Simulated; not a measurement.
Molecular dynamics of WH$_{3}$Cl$_{3}$F (part 1 of 3)

System: WH$_{3}$Cl$_{3}$F, multiplicity 2.
Method: UKS PBE-D4/def2-SVP.

It belongs to a series of runs on one base structure; here: dynamics from the highest image of the converged band. Figures and captions count atoms from 1; the log counts them from 0 in places.

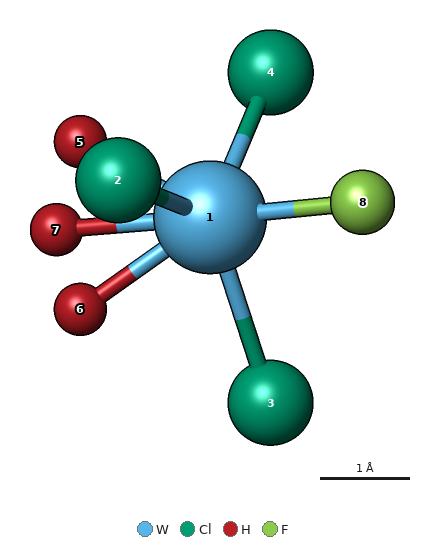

Figure 1. The starting structure (ball-and-stick view, seen at a tilt; atoms are numbered from 1 in the order of the input). Sticks mark near contacts. Bond lengths as drawn: Cl–W 2.30 to 2.31 Å, F–W 1.91 Å and H–W 1.81 to 1.86 Å.

Input file:
```yaml
crystal:
  periodic: [false, false, false]
  atoms:
    - { symbol: W, position_ang: [0.218122, 0.217408, 0.961794] }
    - { symbol: Cl, position_ang: [-1.227166, -1.241509, 1.995829] }
    - { symbol: Cl, position_ang: [2.419057, -0.255171, 0.455562] }
    - { symbol: Cl, position_ang: [-0.269731, 2.418123, 0.469222] }
    - { symbol: H, position_ang: [-1.101063, 0.262451, -0.273465] }
    - { symbol: H, position_ang: [0.264443, -1.095253, -0.280347] }
    - { symbol: H, position_ang: [-0.474122, -0.470773, -0.622892] }
    - { symbol: F, position_ang: [0.840463, 0.834726, 2.654298] }
magnetization:
  spin_polarized: true
  initial_magnetization: 1
basis:
  gaussian: { orbitals: def2-SVP }
hamiltonian:
  xc: pbe
  dispersion: d4
md:
  timestep: 0.5
  n_steps: 200
  ensemble: nve
  temperature: 100.0
  initial_velocities: maxwell_boltzmann
  seed: 3437
```

Hardware: 4 threads of Arm Neoverse V1, 24 GiB of memory available, shared host.

Launched with:
```bash
dft run input.yaml --threads 4 --pin off --max-ram 5120MiB --backend cpu --events-out ev --progress --plain --runs-dir out
```

What the program printed:
```
Engine: dft, aarch64-unknown-linux-gnu
Functional definition: PBE
  parameter kappa = 0.804
  parameter beta = 0.06672455060314922
  exchange = pbe_x(kappa = kappa, mu = beta*pi^2/3)
  correlation = pbe_c(beta = beta)
1214 factors; their error is unknown
mean field evaluation 1: about -42129.5729 eV, gradient 2.6e1 eV
mean field evaluation 2: about -42026.7608 eV, gradient 1.7e2 eV
mean field evaluation 4: about -42131.6743 eV, gradient 9.0e0 eV
mean field evaluation 8: about -42132.0529 eV, gradient 2.1e-1 eV
mean field evaluation 16: about -42131.9748 eV, gradient 9.3e-4 eV
mean field -42131.97480556 eV, -1548.3215160261 hartree, gradient 1.7e-5 eV, S^2 0.753583; 2 other end points of the search recorded, 0 dependent functions left out
the calculation of the forces begins
reference -42131.97487300 eV, -1548.3215185046 hartree; 39, 38 occupied and 76, 77 virtual orbitals, 1214 factors
md step     0: t =     0.00 fs  T =   100.0 K  F+E_penalty+E_count = -42132.26264962 eV  E_kin = 0.077556 eV  conserved = -42132.18509363 eV  (72 SCF iters)
these checks for a lower state are left out or cut short: starts, cluster_reference, orbital_swaps, neighbouring_geometries, increment
1214 factors; their error is unknown
mean field evaluation 32: about -42132.0526 eV, gradient 6.7e-3 eV
mean field -42131.97419190 eV, -1548.3214934743 hartree, gradient 1.5e-5 eV, S^2 0.753576; 0 other end points of the search recorded, 0 dependent functions left out
the calculation of the forces begins
reference -42131.97425935 eV, -1548.3214959533 hartree; 39, 38 occupied and 76, 77 virtual orbitals, 1214 factors
md step     1: t =     0.50 fs  T =    99.3 K  F+E_penalty+E_count = -42132.26207409 eV  E_kin = 0.076979 eV  conserved = -42132.18509486 eV  (36 SCF iters, 7 dispersion substeps)
[... from here on the SCF iterations and repeated set-up lines of each step are left out, up to the last step ...]
md step     2: t =     1.00 fs  T =    97.1 K  F+E_penalty+E_count = -42132.26036712 eV  E_kin = 0.075278 eV  conserved = -42132.18508876 eV  (37 SCF iters, 7 dispersion substeps)
md step     3: t =     1.50 fs  T =    93.6 K  F+E_penalty+E_count = -42132.25764584 eV  E_kin = 0.072570 eV  conserved = -42132.18507570 eV  (36 SCF iters, 7 dispersion substeps)
md step     4: t =     2.00 fs  T =    89.1 K  F+E_penalty+E_count = -42132.25413707 eV  E_kin = 0.069080 eV  conserved = -42132.18505710 eV  (36 SCF iters, 7 dispersion substeps)
md step     5: t =     2.50 fs  T =    84.0 K  F+E_penalty+E_count = -42132.25015432 eV  E_kin = 0.065119 eV  conserved = -42132.18503517 eV  (36 SCF iters, 7 dispersion substeps)
md step     6: t =     3.00 fs  T =    78.7 K  F+E_penalty+E_count = -42132.24606089 eV  E_kin = 0.061048 eV  conserved = -42132.18501290 eV  (36 SCF iters, 7 dispersion substeps)
md step     7: t =     3.50 fs  T =    73.8 K  F+E_penalty+E_count = -42132.24222202 eV  E_kin = 0.057229 eV  conserved = -42132.18499341 eV  (36 SCF iters, 7 dispersion substeps)
md step     8: t =     4.00 fs  T =    69.6 K  F+E_penalty+E_count = -42132.23895377 eV  E_kin = 0.053974 eV  conserved = -42132.18497975 eV  (35 SCF iters, 7 dispersion substeps)
md step     9: t =     4.50 fs  T =    66.4 K  F+E_penalty+E_count = -42132.23647545 eV  E_kin = 0.051501 eV  conserved = -42132.18497417 eV  (35 SCF iters, 7 dispersion substeps)
md step    10: t =     5.00 fs  T =    64.3 K  F+E_penalty+E_count = -42132.23487551 eV  E_kin = 0.049898 eV  conserved = -42132.18497758 eV  (35 SCF iters, 7 dispersion substeps)
md step    11: t =     5.50 fs  T =    63.3 K  F+E_penalty+E_count = -42132.23409828 eV  E_kin = 0.049109 eV  conserved = -42132.18498964 eV  (36 SCF iters, 7 dispersion substeps)
md step    12: t =     6.00 fs  T =    63.1 K  F+E_penalty+E_count = -42132.23395419 eV  E_kin = 0.048947 eV  conserved = -42132.18500754 eV  (36 SCF iters, 7 dispersion substeps)
md step    13: t =     6.50 fs  T =    63.3 K  F+E_penalty+E_count = -42132.23415668 eV  E_kin = 0.049128 eV  conserved = -42132.18502827 eV  (36 SCF iters, 7 dispersion substeps)
md step    14: t =     7.00 fs  T =    63.6 K  F+E_penalty+E_count = -42132.23437369 eV  E_kin = 0.049326 eV  conserved = -42132.18504798 eV  (37 SCF iters, 7 dispersion substeps)
md step    15: t =     7.50 fs  T =    63.5 K  F+E_penalty+E_count = -42132.23428765 eV  E_kin = 0.049224 eV  conserved = -42132.18506327 eV  (36 SCF iters, 7 dispersion substeps)
md step    16: t =     8.00 fs  T =    62.6 K  F+E_penalty+E_count = -42132.23364971 eV  E_kin = 0.048578 eV  conserved = -42132.18507139 eV  (36 SCF iters, 7 dispersion substeps)
md step    17: t =     8.50 fs  T =    60.9 K  F+E_penalty+E_count = -42132.23232054 eV  E_kin = 0.047249 eV  conserved = -42132.18507162 eV  (36 SCF iters, 7 dispersion substeps)
md step    18: t =     9.00 fs  T =    58.3 K  F+E_penalty+E_count = -42132.23028793 eV  E_kin = 0.045224 eV  conserved = -42132.18506406 eV  (36 SCF iters, 7 dispersion substeps)
md step    19: t =     9.50 fs  T =    54.9 K  F+E_penalty+E_count = -42132.22766518 eV  E_kin = 0.042615 eV  conserved = -42132.18505059 eV  (37 SCF iters, 7 dispersion substeps)
md step    20: t =    10.00 fs  T =    51.1 K  F+E_penalty+E_count = -42132.22466714 eV  E_kin = 0.039635 eV  conserved = -42132.18503237 eV  (37 SCF iters, 7 dispersion substeps)
md step    21: t =    10.50 fs  T =    47.1 K  F+E_penalty+E_count = -42132.22157830 eV  E_kin = 0.036566 eV  conserved = -42132.18501259 eV  (37 SCF iters, 7 dispersion substeps)
md step    22: t =    11.00 fs  T =    43.5 K  F+E_penalty+E_count = -42132.21870910 eV  E_kin = 0.033715 eV  conserved = -42132.18499392 eV  (38 SCF iters, 7 dispersion substeps)
md step    23: t =    11.50 fs  T =    40.5 K  F+E_penalty+E_count = -42132.21635426 eV  E_kin = 0.031376 eV  conserved = -42132.18497859 eV  (38 SCF iters, 7 dispersion substeps)
md step    24: t =    12.00 fs  T =    38.4 K  F+E_penalty+E_count = -42132.21475611 eV  E_kin = 0.029788 eV  conserved = -42132.18496840 eV  (37 SCF iters, 7 dispersion substeps)
md step    25: t =    12.50 fs  T =    37.5 K  F+E_penalty+E_count = -42132.21407619 eV  E_kin = 0.029112 eV  conserved = -42132.18496440 eV  (37 SCF iters, 7 dispersion substeps)
md step    26: t =    13.00 fs  T =    37.9 K  F+E_penalty+E_count = -42132.21437828 eV  E_kin = 0.029411 eV  conserved = -42132.18496685 eV  (37 SCF iters, 7 dispersion substeps)
md step    27: t =    13.50 fs  T =    39.5 K  F+E_penalty+E_count = -42132.21562330 eV  E_kin = 0.030649 eV  conserved = -42132.18497474 eV  (37 SCF iters, 7 dispersion substeps)
md step    28: t =    14.00 fs  T =    42.2 K  F+E_penalty+E_count = -42132.21767890 eV  E_kin = 0.032691 eV  conserved = -42132.18498801 eV  (37 SCF iters, 7 dispersion substeps)
md step    29: t =    14.50 fs  T =    45.6 K  F+E_penalty+E_count = -42132.22033477 eV  E_kin = 0.035330 eV  conserved = -42132.18500442 eV  (37 SCF iters, 7 dispersion substeps)
md step    30: t =    15.00 fs  T =    49.4 K  F+E_penalty+E_count = -42132.22333184 eV  E_kin = 0.038310 eV  conserved = -42132.18502227 eV  (36 SCF iters, 7 dispersion substeps)
md step    31: t =    15.50 fs  T =    53.3 K  F+E_penalty+E_count = -42132.22639230 eV  E_kin = 0.041353 eV  conserved = -42132.18503897 eV  (36 SCF iters, 7 dispersion substeps)
md step    32: t =    16.00 fs  T =    57.0 K  F+E_penalty+E_count = -42132.22925370 eV  E_kin = 0.044201 eV  conserved = -42132.18505302 eV  (36 SCF iters, 7 dispersion substeps)
md step    33: t =    16.50 fs  T =    60.1 K  F+E_penalty+E_count = -42132.23169592 eV  E_kin = 0.046633 eV  conserved = -42132.18506286 eV  (36 SCF iters, 7 dispersion substeps)
md step    34: t =    17.00 fs  T =    62.5 K  F+E_penalty+E_count = -42132.23356327 eV  E_kin = 0.048495 eV  conserved = -42132.18506843 eV  (36 SCF iters, 7 dispersion substeps)
md step    35: t =    17.50 fs  T =    64.1 K  F+E_penalty+E_count = -42132.23477298 eV  E_kin = 0.049704 eV  conserved = -42132.18506932 eV  (36 SCF iters, 7 dispersion substeps)
md step    36: t =    18.00 fs  T =    64.8 K  F+E_penalty+E_count = -42132.23531692 eV  E_kin = 0.050251 eV  conserved = -42132.18506624 eV  (36 SCF iters, 7 dispersion substeps)
md step    37: t =    18.50 fs  T =    64.7 K  F+E_penalty+E_count = -42132.23525220 eV  E_kin = 0.050192 eV  conserved = -42132.18505994 eV  (36 SCF iters, 7 dispersion substeps)
md step    38: t =    19.00 fs  T =    64.0 K  F+E_penalty+E_count = -42132.23468773 eV  E_kin = 0.049636 eV  conserved = -42132.18505135 eV  (69 SCF iters, 7 dispersion substeps)
md step    39: t =    19.50 fs  T =    62.8 K  F+E_penalty+E_count = -42132.23376837 eV  E_kin = 0.048727 eV  conserved = -42132.18504137 eV  (36 SCF iters, 7 dispersion substeps)
md step    40: t =    20.00 fs  T =    61.4 K  F+E_penalty+E_count = -42132.23265933 eV  E_kin = 0.047628 eV  conserved = -42132.18503085 eV  (36 SCF iters, 7 dispersion substeps)
md step    41: t =    20.50 fs  T =    60.0 K  F+E_penalty+E_count = -42132.23153114 eV  E_kin = 0.046510 eV  conserved = -42132.18502068 eV  (36 SCF iters, 7 dispersion substeps)
md step    42: t =    21.00 fs  T =    58.7 K  F+E_penalty+E_count = -42132.23054489 eV  E_kin = 0.045533 eV  conserved = -42132.18501221 eV  (36 SCF iters, 7 dispersion substeps)
md step    43: t =    21.50 fs  T =    57.8 K  F+E_penalty+E_count = -42132.22983489 eV  E_kin = 0.044829 eV  conserved = -42132.18500577 eV  (36 SCF iters, 7 dispersion substeps)
md step    44: t =    22.00 fs  T =    57.4 K  F+E_penalty+E_count = -42132.22949409 eV  E_kin = 0.044492 eV  conserved = -42132.18500238 eV  (36 SCF iters, 7 dispersion substeps)
md step    45: t =    22.50 fs  T =    57.4 K  F+E_penalty+E_count = -42132.22955910 eV  E_kin = 0.044556 eV  conserved = -42132.18500349 eV  (36 SCF iters, 7 dispersion substeps)
md step    46: t =    23.00 fs  T =    58.0 K  F+E_penalty+E_count = -42132.22999838 eV  E_kin = 0.044989 eV  conserved = -42132.18500895 eV  (36 SCF iters, 7 dispersion substeps)
md step    47: t =    23.50 fs  T =    58.9 K  F+E_penalty+E_count = -42132.23071237 eV  E_kin = 0.045694 eV  conserved = -42132.18501806 eV  (36 SCF iters, 7 dispersion substeps)
md step    48: t =    24.00 fs  T =    60.0 K  F+E_penalty+E_count = -42132.23154366 eV  E_kin = 0.046514 eV  conserved = -42132.18502952 eV  (35 SCF iters, 7 dispersion substeps)
md step    49: t =    24.50 fs  T =    60.9 K  F+E_penalty+E_count = -42132.23229848 eV  E_kin = 0.047257 eV  conserved = -42132.18504144 eV  (35 SCF iters, 7 dispersion substeps)
md step    50: t =    25.00 fs  T =    61.5 K  F+E_penalty+E_count = -42132.23277670 eV  E_kin = 0.047725 eV  conserved = -42132.18505174 eV  (35 SCF iters, 7 dispersion substeps)
md step    51: t =    25.50 fs  T =    61.6 K  F+E_penalty+E_count = -42132.23280463 eV  E_kin = 0.047746 eV  conserved = -42132.18505851 eV  (36 SCF iters, 7 dispersion substeps)
md step    52: t =    26.00 fs  T =    60.9 K  F+E_penalty+E_count = -42132.23226465 eV  E_kin = 0.047204 eV  conserved = -42132.18506055 eV  (35 SCF iters, 7 dispersion substeps)
md step    53: t =    26.50 fs  T =    59.4 K  F+E_penalty+E_count = -42132.23111549 eV  E_kin = 0.046058 eV  conserved = -42132.18505730 eV  (36 SCF iters, 7 dispersion substeps)
md step    54: t =    27.00 fs  T =    57.2 K  F+E_penalty+E_count = -42132.22940073 eV  E_kin = 0.044352 eV  conserved = -42132.18504908 eV  (36 SCF iters, 7 dispersion substeps)
md step    55: t =    27.50 fs  T =    54.4 K  F+E_penalty+E_count = -42132.22724371 eV  E_kin = 0.042207 eV  conserved = -42132.18503698 eV  (36 SCF iters, 7 dispersion substeps)
md step    56: t =    28.00 fs  T =    51.3 K  F+E_penalty+E_count = -42132.22483076 eV  E_kin = 0.039808 eV  conserved = -42132.18502249 eV  (35 SCF iters, 7 dispersion substeps)
md step    57: t =    28.50 fs  T =    48.2 K  F+E_penalty+E_count = -42132.22238613 eV  E_kin = 0.037378 eV  conserved = -42132.18500764 eV  (36 SCF iters, 7 dispersion substeps)
md step    58: t =    29.00 fs  T =    45.3 K  F+E_penalty+E_count = -42132.22014164 eV  E_kin = 0.035147 eV  conserved = -42132.18499425 eV  (36 SCF iters, 7 dispersion substeps)
md step    59: t =    29.50 fs  T =    43.0 K  F+E_penalty+E_count = -42132.21830667 eV  E_kin = 0.033323 eV  conserved = -42132.18498403 eV  (36 SCF iters, 7 dispersion substeps)
md step    60: t =    30.00 fs  T =    41.3 K  F+E_penalty+E_count = -42132.21704073 eV  E_kin = 0.032063 eV  conserved = -42132.18497799 eV  (35 SCF iters, 7 dispersion substeps)
md step    61: t =    30.50 fs  T =    40.6 K  F+E_penalty+E_count = -42132.21643399 eV  E_kin = 0.031457 eV  conserved = -42132.18497746 eV  (36 SCF iters, 7 dispersion substeps)
md step    62: t =    31.00 fs  T =    40.6 K  F+E_penalty+E_count = -42132.21649359 eV  E_kin = 0.031511 eV  conserved = -42132.18498229 eV  (36 SCF iters, 7 dispersion substeps)
md step    63: t =    31.50 fs  T =    41.5 K  F+E_penalty+E_count = -42132.21714373 eV  E_kin = 0.032151 eV  conserved = -42132.18499247 eV  (36 SCF iters, 7 dispersion substeps)
md step    64: t =    32.00 fs  T =    42.8 K  F+E_penalty+E_count = -42132.21823278 eV  E_kin = 0.033227 eV  conserved = -42132.18500569 eV  (36 SCF iters, 7 dispersion substeps)
md step    65: t =    32.50 fs  T =    44.5 K  F+E_penalty+E_count = -42132.21955687 eV  E_kin = 0.034536 eV  conserved = -42132.18502046 eV  (36 SCF iters, 7 dispersion substeps)
md step    66: t =    33.00 fs  T =    46.2 K  F+E_penalty+E_count = -42132.22088859 eV  E_kin = 0.035854 eV  conserved = -42132.18503446 eV  (37 SCF iters, 7 dispersion substeps)
md step    67: t =    33.50 fs  T =    47.7 K  F+E_penalty+E_count = -42132.22201395 eV  E_kin = 0.036969 eV  conserved = -42132.18504458 eV  (37 SCF iters, 7 dispersion substeps)
md step    68: t =    34.00 fs  T =    48.6 K  F+E_penalty+E_count = -42132.22277379 eV  E_kin = 0.037724 eV  conserved = -42132.18504969 eV  (37 SCF iters, 7 dispersion substeps)
md step    69: t =    34.50 fs  T =    49.1 K  F+E_penalty+E_count = -42132.22309418 eV  E_kin = 0.038046 eV  conserved = -42132.18504784 eV  (37 SCF iters, 7 dispersion substeps)
md step    70: t =    35.00 fs  T =    49.0 K  F+E_penalty+E_count = -42132.22300870 eV  E_kin = 0.037970 eV  conserved = -42132.18503914 eV  (37 SCF iters, 7 dispersion substeps)
md step    71: t =    35.50 fs  T =    48.5 K  F+E_penalty+E_count = -42132.22265594 eV  E_kin = 0.037631 eV  conserved = -42132.18502531 eV  (37 SCF iters, 7 dispersion substeps)
md step    72: t =    36.00 fs  T =    48.0 K  F+E_penalty+E_count = -42132.22225274 eV  E_kin = 0.037243 eV  conserved = -42132.18500986 eV  (37 SCF iters, 7 dispersion substeps)
md step    73: t =    36.50 fs  T =    47.8 K  F+E_penalty+E_count = -42132.22204348 eV  E_kin = 0.037047 eV  conserved = -42132.18499642 eV  (38 SCF iters, 7 dispersion substeps)
md step    74: t =    37.00 fs  T =    48.0 K  F+E_penalty+E_count = -42132.22224058 eV  E_kin = 0.037252 eV  conserved = -42132.18498826 eV  (36 SCF iters, 7 dispersion substeps)
md step    75: t =    37.50 fs  T =    49.0 K  F+E_penalty+E_count = -42132.22297128 eV  E_kin = 0.037984 eV  conserved = -42132.18498762 eV  (36 SCF iters, 7 dispersion substeps)
md step    76: t =    38.00 fs  T =    50.6 K  F+E_penalty+E_count = -42132.22424660 eV  E_kin = 0.039252 eV  conserved = -42132.18499434 eV  (37 SCF iters, 7 dispersion substeps)
md step    77: t =    38.50 fs  T =    52.8 K  F+E_penalty+E_count = -42132.22596366 eV  E_kin = 0.040957 eV  conserved = -42132.18500625 eV  (84 SCF iters, 7 dispersion substeps)
md step    78: t =    39.00 fs  T =    55.3 K  F+E_penalty+E_count = -42132.22793741 eV  E_kin = 0.042917 eV  conserved = -42132.18502011 eV  (35 SCF iters, 7 dispersion substeps)
md step    79: t =    39.50 fs  T =    57.9 K  F+E_penalty+E_count = -42132.22994957 eV  E_kin = 0.044917 eV  conserved = -42132.18503293 eV  (37 SCF iters, 7 dispersion substeps)
md step    80: t =    40.00 fs  T =    60.3 K  F+E_penalty+E_count = -42132.23179702 eV  E_kin = 0.046755 eV  conserved = -42132.18504174 eV  (37 SCF iters, 7 dispersion substeps)
md step    81: t =    40.50 fs  T =    62.3 K  F+E_penalty+E_count = -42132.23333029 eV  E_kin = 0.048285 eV  conserved = -42132.18504567 eV  (38 SCF iters, 7 dispersion substeps)
md step    82: t =    41.00 fs  T =    63.7 K  F+E_penalty+E_count = -42132.23447081 eV  E_kin = 0.049426 eV  conserved = -42132.18504500 eV  (37 SCF iters, 7 dispersion substeps)
md step    83: t =    41.50 fs  T =    64.7 K  F+E_penalty+E_count = -42132.23521062 eV  E_kin = 0.050170 eV  conserved = -42132.18504075 eV  (36 SCF iters, 7 dispersion substeps)
md step    84: t =    42.00 fs  T =    65.2 K  F+E_penalty+E_count = -42132.23559872 eV  E_kin = 0.050564 eV  conserved = -42132.18503446 eV  (36 SCF iters, 7 dispersion substeps)
md step    85: t =    42.50 fs  T =    65.4 K  F+E_penalty+E_count = -42132.23571939 eV  E_kin = 0.050692 eV  conserved = -42132.18502777 eV  (36 SCF iters, 7 dispersion substeps)
md step    86: t =    43.00 fs  T =    65.3 K  F+E_penalty+E_count = -42132.23566801 eV  E_kin = 0.050646 eV  conserved = -42132.18502195 eV  (36 SCF iters, 7 dispersion substeps)
```

The PBE-D4/def2-SVP dynamics run behind this (8 atoms in its input) took 10 min (wall time) on 4 threads of Arm Neoverse V1. The machine was shared with other jobs. The program was a development build.
